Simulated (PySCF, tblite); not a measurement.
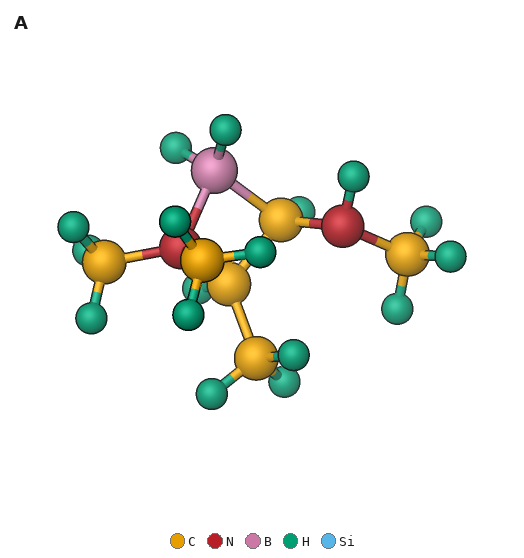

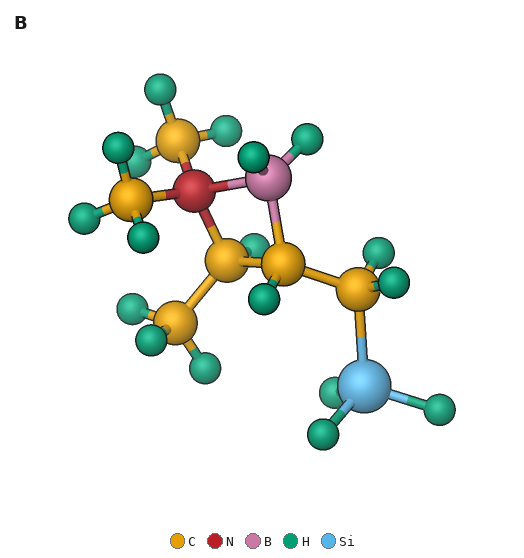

Two related species, optimised with GFN2-xTB; properties computed with PySCF 2.14.0. Both: charge 0, singlet.

**Identify both.**

A is C6H17BN2 (CN[C@@H]1[BH2-][N+](C)(C)[C@@H]1C), B is C6H18BNSi (C[C@@H]1[C@@H](C[SiH3])[BH2-][N+]1(C)C).

Compare them. With PBE0/pcSseg-1: dipole moment (D), HOMO–LUMO gap (eV), HOMO energy (Kohn–Sham orbital) (eV), shielding of B (ppm), Hirshfeld charge of B (e), IAO charge of B (e). With GFN2-xTB: mean B–C length (Å), mean B–H length (Å), mean B–N length (Å).

```csv
quantity,A,B
dipole moment (D),3.16,4.20
HOMO–LUMO gap (eV),7.20,7.67
HOMO energy (Kohn–Sham orbital) (eV),−6.04,−6.72
shielding of B (ppm),108.0,105.7
Hirshfeld charge of B (e),−0.04,−0.03
IAO charge of B (e),−0.21,−0.20
mean B–C length (Å),1.639,1.639
mean B–H length (Å),1.186,1.186
mean B–N length (Å),1.654,1.664
```

Each is one conformer, and GFN2-xTB frequency runs at these geometries show minima.

The geometry is semi-empirical. Around B, Si such bond lengths and angles can be off by a tenth of an ångström or more and by several degrees, and values that hang on the shape move with them.

Wall times with 26 to 27 atoms in the input: PBE0/pcSseg-1 NMR shielding in PySCF (2 runs), 2.1 to 2.5 min each. They ran on one thread of Arm Neoverse N1. Each time covers all that its run computed. The hosts were shared with other jobs.
